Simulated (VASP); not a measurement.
# A VASP study of BaTiO3 (AM05): structure first, properties next

What structure does BaTiO3 take at this level, and what are its properties? The steps: full relaxation (AM05), second relaxation, single point with fields (AM05), bands along the symmetry lines (AM05), density of states (AM05), vibrations at Γ (AM05), electric field gradients (AM05) and optical spectrum (AM05). The start is a cell from a database of measured crystal structures.

Calculated with VASP 6.6.1; AM05; plane waves and PAW (Ba_sv, Ti_sv, O).

### Step 1. The starting structure

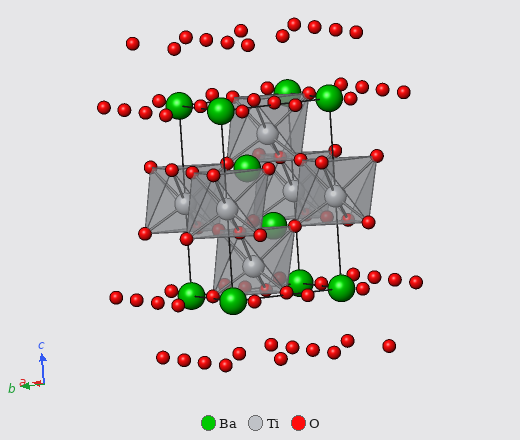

The cell as given, from a free direction (barium green, titanium light grey, oxygen red). This picture shows the conventional cell, with its axes. Some periodic images of atoms are drawn too.

### Step 2. Full relaxation (AM05)

Properties are meant for the cell that this level of theory prefers, so cell and atoms are relaxed first (ISIF = 3) until forces and stress are small; EDIFFG sets the threshold. AM05 is built from the electron gas and the surface model, and does well on lattice constants.

Input file INCAR:

```
SYSTEM = BaTiO3
PREC = Accurate
ENCUT = 520
EDIFF = 1E-06
NELM = 100
ISMEAR = 0
SIGMA = 0.05
LREAL = .FALSE.
ALGO = Normal
GGA = AM
NBANDS = 26
LASPH = .TRUE.
LORBIT = 11
LWAVE = .FALSE.
LCHARG = .FALSE.
KPAR = 4
IBRION = 2
NSW = 60
ISIF = 3
EDIFFG = -0.01
```

Input file POSCAR:

```
BaTiO3
1.0
    2.8273666084      1.6323808724      2.3183934932
   -2.8273666084      1.6323808724      2.3183934932
    0.0000000000     -3.2647617449      2.3183934932
Ba Ti O
1 1 3
Direct
    0.0000000000      0.0000000000      0.0000000000
    0.4845000000      0.4845000000      0.4845000000
    0.5086000000      0.5086000000      0.0175000000
    0.0175000000      0.5086000000      0.5086000000
    0.5086000000      0.0175000000      0.5086000000
```

Input file KPOINTS:

```
Automatic mesh
0
Gamma
6 6 6
0 0 0
```

Potentials, in the order of the species: Ba_sv, Ti_sv and O (PBE family, release 64).

Launch:

```console
> mpirun -np 4 vasp_std
```

The program printed:

```text
[banner, memory and clock lines left out]
running    4 mpi-ranks, on    1 nodes
 distrk:  each k-point on    1 cores,    4 groups
 distr:  one band on    1 cores,    1 groups

 POSCAR found type information on POSCAR BaTiO
 POSCAR found :  3 types and       5 ions
|                                                                             |
|               ----> ADVICE to this user running VASP <----                  |
|                                                                             |
|     You enforced a specific xc type in the INCAR file but a different       |
|     [... a line on the potential file left out ...]
|     I HOPE YOU KNOW WHAT YOU ARE DOING!                                     |
|                                                                             |

 LDA part: xc-table for (Slater+PW92), standard interpolation
 POSCAR, INCAR and KPOINTS ok, starting setup
 FFT: planning ... GRIDC
 FFT: planning ... GRID_SOFT
 FFT: planning ... GRID
 WAVECAR not read
 entering main loop
       N       E                     dE             d eps       ncg     rms          rms(c)
DAV:   1     0.454997499992E+03    0.45500E+03   -0.21123E+04  1664   0.168E+03
DAV:   2    -0.202269515169E+00   -0.45520E+03   -0.43886E+03  1964   0.459E+02
DAV:   3    -0.482771520384E+02   -0.48075E+02   -0.47750E+02  2358   0.144E+02
DAV:   4    -0.505384109953E+02   -0.22613E+01   -0.22582E+01  2444   0.277E+01
DAV:   5    -0.506050447501E+02   -0.66634E-01   -0.66618E-01  2326   0.377E+00    0.235E+01
DAV:   6    -0.409805522195E+02    0.96245E+01   -0.59324E+01  2528   0.720E+01    0.995E+00
DAV:   7    -0.409510291128E+02    0.29523E-01   -0.10815E+01  2204   0.243E+01    0.704E+00
DAV:   8    -0.407883252380E+02    0.16270E+00   -0.99091E-01  2196   0.950E+00    0.271E+00
DAV:   9    -0.408153074743E+02   -0.26982E-01   -0.22795E-01  2324   0.320E+00    0.111E+00
DAV:  10    -0.408046916720E+02    0.10616E-01   -0.84572E-02  2224   0.285E+00    0.409E-01
DAV:  11    -0.408034794062E+02    0.12123E-02   -0.73257E-03  2500   0.683E-01    0.101E-01
DAV:  12    -0.408035100183E+02   -0.30612E-04   -0.16762E-03  2176   0.428E-01    0.705E-02
DAV:  13    -0.408034535968E+02    0.56422E-04   -0.21931E-04  2384   0.111E-01    0.161E-02
DAV:  14    -0.408034581614E+02   -0.45646E-05   -0.23355E-05  2130   0.462E-02    0.214E-02
DAV:  15    -0.408034551033E+02    0.30581E-05   -0.60774E-06  1962   0.269E-02    0.593E-03
DAV:  16    -0.408034548778E+02    0.22552E-06   -0.65520E-07  1204   0.607E-03
   1 F= -.40803455E+02 E0= -.40803455E+02  d E =-.408035E+02
 curvature:   0.00 expect dE= 0.000E+00 dE for cont linesearch  0.000E+00
 trial: gam= 0.00000 g(F)=  0.121E-02 g(S)=  0.814E-02 ort = 0.000E+00 (trialstep = 0.100E+01)
 search vector abs. value=  0.934E-02
 bond charge predicted
       N       E                     dE             d eps       ncg     rms          rms(c)
DAV:   1    -0.408629313255E+02   -0.59476E-01   -0.19687E+00  1946   0.137E+01    0.210E+00
DAV:   2    -0.408108101808E+02    0.52121E-01   -0.19964E-01  2054   0.400E+00    0.747E-01
DAV:   3    -0.408029699928E+02    0.78402E-02   -0.57490E-02  1820   0.140E+00    0.226E-01
DAV:   4    -0.408027870469E+02    0.18295E-03   -0.10970E-02  2646   0.640E-01    0.160E-01
DAV:   5    -0.408030659785E+02   -0.27893E-03   -0.86030E-04  2472   0.249E-01    0.993E-02
DAV:   6    -0.408034793305E+02   -0.41335E-03   -0.92515E-04  2688   0.145E-01    0.681E-02
DAV:   7    -0.408035831906E+02   -0.10386E-03   -0.19702E-04  2150   0.885E-02    0.113E-02
DAV:   8    -0.408035862332E+02   -0.30426E-05   -0.26792E-05  2318   0.247E-02    0.116E-02
DAV:   9    -0.408035864913E+02   -0.25809E-06   -0.29226E-06  1672   0.123E-02
   2 F= -.40803586E+02 E0= -.40803586E+02  d E =-.131614E-03
[... from here on, the cycles between the ionic steps are left out ...]
   3 F= -.40805778E+02 E0= -.40805778E+02  d E =-.232318E-02
   4 F= -.40806609E+02 E0= -.40806609E+02  d E =-.831395E-03
   5 F= -.40807534E+02 E0= -.40807534E+02  d E =-.175607E-02
   6 F= -.40807613E+02 E0= -.40807613E+02  d E =-.183477E-02
   7 F= -.40807664E+02 E0= -.40807664E+02  d E =-.507105E-04
   8 F= -.40807669E+02 E0= -.40807669E+02  d E =-.565061E-04
   9 F= -.40807687E+02 E0= -.40807687E+02  d E =-.178735E-04
 trial-energy change:   -0.000018  1 .order   -0.000020   -0.000097    0.000057
 step:   0.6687(harm=  0.6687)  dis= 0.00048  next Energy=   -40.807700 (dE=-0.304E-04)
 bond charge predicted
       N       E                     dE             d eps       ncg     rms          rms(c)
DAV:   1    -0.408076763773E+02    0.10503E-04   -0.51263E-03  2060   0.103E+00    0.364E-02
DAV:   2    -0.408077022801E+02   -0.25903E-04   -0.41252E-04  1668   0.141E-01    0.197E-02
DAV:   3    -0.408076998185E+02    0.24616E-05   -0.22186E-05  2590   0.342E-02    0.524E-03
DAV:   4    -0.408076995625E+02    0.25599E-06   -0.13353E-06  1508   0.106E-02
  10 F= -.40807700E+02 E0= -.40807700E+02  d E =-.302339E-04
 curvature:  -0.73 expect dE=-0.204E-05 dE for cont linesearch -0.147E-06
 trial: gam= 0.06077 g(F)=  0.182E-05 g(S)=  0.978E-06 ort =-0.632E-05 (trialstep = 0.986E+00)
 search vector abs. value=  0.276E-05
 reached required accuracy - stopping structural energy minimisation
```

It took 65 s on 4 MPI ranks of AMD EPYC 9R14 (Zen 4), shared host; peak memory 0.8 GiB.

Lines that name or quote the potential files are left out of all logs, and their timing lines are given in words.

From OUTCAR (step 2):

```text
ion  position               nearest neighbor table
   1  0.000  0.000  0.000-   3 2.79   4 2.79   5 2.79   4 2.83   5 2.83   5 2.83   4 2.83   3 2.83
                             3 2.83   3 2.89   4 2.89   5 2.89   2 3.37   2 3.43   2 3.43   2 3.43
   2  0.484  0.484  0.484-   4 1.87   5 1.87   3 1.87   5 2.14   4 2.14   3 2.14   1 3.37   1 3.43
                             1 3.43   1 3.43   1 3.50   1 3.50   1 3.50   1 3.59
   3  0.509  0.509  0.017-   2 1.87   2 2.14   1 2.79   1 2.83   1 2.83   1 2.89
   4  0.017  0.509  0.509-   2 1.87   2 2.14   1 2.79   1 2.83   1 2.83   1 2.89
   5  0.509  0.017  0.509-   2 1.87   2 2.14   1 2.79   1 2.83   1 2.83   1 2.89

  LATTYP: Found a trigonal (rhomboedric) cell.
 ALAT       =     4.0042000000
 COS(alpha) =     0.0028448828

 Subroutine GETGRP returns: Found  6 space group operations
 (whereof  6 operations were pure point group operations)

The static configuration has the point symmetry C_3v.

 Found     32 irreducible k-points:

   k-points           NKPTS =     32   k-points in BZ     NKDIM =     32   number of bands    NBANDS=     26

   dimension x,y,z NGX =    30 NGY =   30 NGZ =   30
   dimension x,y,z NGXF=    60 NGYF=   60 NGZF=   60

   ENCUT  =  520.0 eV  38.22 Ry    6.18 a.u.   7.45  7.45  7.45*2*pi/ulx,y,z

   NELECT =      40.0000    total number of electrons

 k-points in reciprocal lattice and weights: Automatic mesh
   0.00000000  0.00000000  0.00000000       0.005
   0.16666667  0.00000000 -0.00000000       0.028
   0.33333333  0.00000000  0.00000000       0.028
   0.50000000  0.00000000  0.00000000       0.014
   0.16666667  0.16666667 -0.00000000       0.028
   0.33333333  0.16666667  0.00000000       0.056
   0.50000000  0.16666667 -0.00000000       0.056
  -0.33333333  0.16666667  0.00000000       0.056
  -0.16666667  0.16666667  0.00000000       0.028
[...]
-0.33333333  0.50000000  0.33333333       0.028
   0.50000000  0.50000000  0.50000000       0.005

 average (electrostatic) potential at core
       1 -32.8702       2 -76.4343       3 -69.6349       4 -69.6349       5 -69.6349

 E-fermi :   3.8110

 k-point     1 :       0.0000    0.0000    0.0000
  band No.  band energies     occupation
    ...
     16       2.2390      2.00000
     17       2.5333      2.00000
     18       2.9841      2.00000
     19       3.1355      2.00000
     20       3.1355      2.00000
     21       6.0069      0.00000
     22       6.0069      0.00000
     23       6.1714      0.00000
     24       8.1139      0.00000
     25       8.1139      0.00000
    ...

 k-point     2 :       0.1667    0.0000   -0.0000
  band No.  band energies     occupation
    ...
     16       1.9930      2.00000
     17       2.3460      2.00000
     18       2.6043      2.00000
     19       3.0274      2.00000
     20       3.0573      2.00000
     21       6.0475      0.00000
     22       6.3649      0.00000
     23       6.3917      0.00000
     24       8.1099      0.00000
     25       8.7102      0.00000
    ...

 k-point     3 :       0.3333    0.0000    0.0000
  band No.  band energies     occupation
    ...
     16       1.6469      2.00000
     17       2.0037      2.00000
     18       2.1219      2.00000
     19       2.7287      2.00000
     20       2.8248      2.00000
     21       6.1387      0.00000
     22       6.9937      0.00000
     23       7.1114      0.00000
     24       8.0942      0.00000
     25       9.4495      0.00000
    ...

  Total        0.0068828      0.0068828     -0.0025661      0.0000000      0.0000000      0.0000000
  in kB        0.1698388      0.1698388     -0.0633196      0.0000000      0.0000000      0.0000000
  external PRESSURE =       0.0921194 kB  Pullay stress =       0.0000000 kB

  energy-cutoff  :      520.00
  volume of cell :       64.93
      direct lattice vectors                 reciprocal lattice vectors
     2.837014433  1.637951047  2.328758652     0.176241613  0.101753143  0.143137776
    -2.837014433  1.637951047  2.328758652    -0.176241613  0.101753143  0.143137776
    -0.000000000 -3.275902094  2.328758652     0.000000000 -0.203506285  0.143137776

 POSITION                                       TOTAL-FORCE (eV/Angst)
 -----------------------------------------------------------------------------------
     -0.00000     -0.00000      6.96370        -0.000000     -0.000000      0.005271
     -0.00000     -0.00000      3.37609         0.000000      0.000000     -0.001159
     -0.00000      1.60821      2.42001        -0.000000     -0.000978     -0.001371
     -1.39275     -0.80411      2.42001         0.000847      0.000489     -0.001371
      1.39275     -0.80411      2.42001        -0.000847      0.000489     -0.001371
 -----------------------------------------------------------------------------------
    total drift:                               -0.000000      0.000002      0.000016

  FREE ENERGIE OF THE ION-ELECTRON SYSTEM (eV)
  ---------------------------------------------------
  free  energy   TOTEN  =       -40.8076995625 eV

  energy  without entropy=      -40.8076995625  energy(sigma->0) =      -40.80769956

 reached required accuracy - stopping structural energy minimisation

 total charge
# of ion       s       p       d       tot
------------------------------------------
    1        2.001   5.639   0.327   7.967
    2        2.225   6.280   1.810  10.315
    3        1.563   3.453   0.000   5.016
    4        1.563   3.453   0.000   5.016
    5        1.563   3.453   0.000   5.016
--------------------------------------------------
tot          8.915  22.278   2.137  33.329

[... 3 further parts left out ...]
```

CONTCAR:

```
BaTiO3
   1.00000000000000
     2.8370144333224481    1.6379510467155602    2.3287586524641433
    -2.8370144333224481    1.6379510467155602    2.3287586524641433
    -0.0000000000000000   -3.2759020935319079    2.3287586524644577
  Ba              Ti              O
     1     1     3
Direct
     0.9967691347773360    0.9967691347773360    0.9967691347773358
     0.4832457374542822    0.4832457374542822    0.4832457374542822
     0.5100358557823215    0.5100358557823215    0.0191134162037371
     0.0191134162037371    0.5100358557823215    0.5100358557823215
     0.5100358557823215    0.0191134162037371    0.5100358557823215
```

The gap is read on the k-mesh alone, so it is an upper bound where the band edges lie off the mesh. Harder data sets than Ba_sv exist (the GW ones), and pressures, volumes and forces can shift noticeably with them. The PAW data sets were made with PBE, which is usual practice but a small mismatch for other functionals. The run keeps the 6 symmetry operations of its start, so it cannot find a distortion of lower symmetry.

Step by step:

| step | energy less that of the first step (eV) | largest force (eV/Å) | pressure (GPa) | volume (Å³) |
| --- | --- | --- | --- | --- |
| 1 | 0.0000 | 0.1206 | 1.32 | 64.20 |
| 2 | -0.0001 | 0.1404 | -1.37 | 65.19 |
| 3 | -0.0023 | 0.1001 | -0.10 | 64.70 |
| 4 | -0.0032 | 0.0707 | -0.04 | 64.74 |
| 5 | -0.0041 | 0.0312 | 0.03 | 64.84 |
| 6 | -0.0042 | 0.0248 | 0.08 | 64.88 |
| 7 | -0.0042 | 0.0199 | -0.15 | 64.98 |
| 8 | -0.0042 | 0.0209 | -0.12 | 64.95 |
| 9 | -0.0042 | 0.0117 | 0.04 | 64.92 |
| 10 | -0.0042 | 0.0053 | 0.01 | 64.93 |

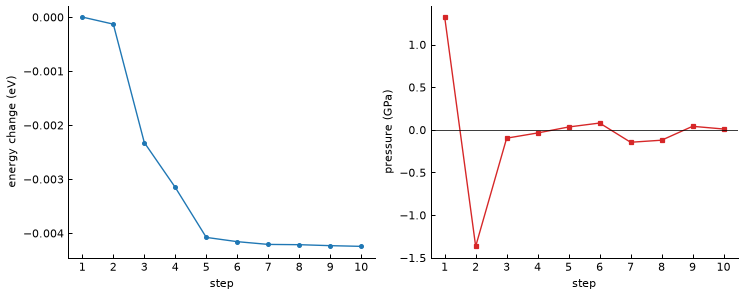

Energy and pressure along the relaxation.

| conventional cell, symmetrised | before | after | change |
| --- | --- | --- | --- |
| a (Å) | 5.655 | 5.674 | +0.3 % |
| b (Å) | 5.655 | 5.674 | +0.3 % |
| c (Å) | 6.955 | 6.986 | +0.4 % |
| volume (Å³/atom) | 12.84 | 12.99 | +1.1 % |

The atoms that moved most (Å, as changes of fractional coordinates times the final cell):

| atom | dx | dy | dz | length |
| --- | --- | --- | --- | --- |
| Ba1 | 0.000 | 0.000 | -0.023 | 0.023 |
| O4 | 0.001 | 0.000 | 0.010 | 0.010 |
| O5 | -0.001 | 0.000 | 0.010 | 0.010 |
| O3 | 0.000 | -0.001 | 0.010 | 0.010 |
| Ti2 | 0.000 | 0.000 | -0.009 | 0.009 |

Final coordinates:

```
Ba Ti O
1.0
     2.83701    1.63795    2.32876
    -2.83701    1.63795    2.32876
     0.00000   -3.27590    2.32876
Ba Ti O
1 1 3
Direct
  0.99677 0.99677 0.99677
  0.48325 0.48325 0.48325
  0.51004 0.51004 0.01911
  0.01911 0.51004 0.51004
  0.51004 0.01911 0.51004
```

This step gave:

* electrons: 40
* bands: 26
* irreducible k points: 32
* symmetry operations: 6
* free energy (TOTEN): -40.81 eV
* Fermi energy: 3.811 eV
* pressure: 0.009212 GPa
* metallic: no
* valence top at k: 0.5, 0.5, 0.5
* conduction bottom at k: 0, 0, 0
* least direct gap at k: 0, 0, 0
* SCF cycles over all ionic steps: 73
* gap on the k-mesh: 2.420 eV
* least direct gap on the k-mesh: 2.871 eV

It ends with a largest force of 0.005 eV/Å and a pressure of 0.01 GPa. The volume lies +1.1 % from that of the database's start.

(Continued in part 2 of 6.)

[Lines on the potential files, build, host, timing and source positions are cut from VASP's logs without a mark.]

[Logs are printed without paths, hosts, clocks, repeated set-up lines and the standing remarks that a program may print on its own settings, such as how far it seeks lower states.]

[Hosts, paths, dates, database ids (printed as entryN), source tags and the programs' standing remarks are cut or masked in the printed files.]

[A measured line is paired with the nearest computed mode of its activity, which favours agreement.]

[In band tables of VASP the shares of atoms and orbitals are scaled to a sum of 1 inside the atoms' spheres.]
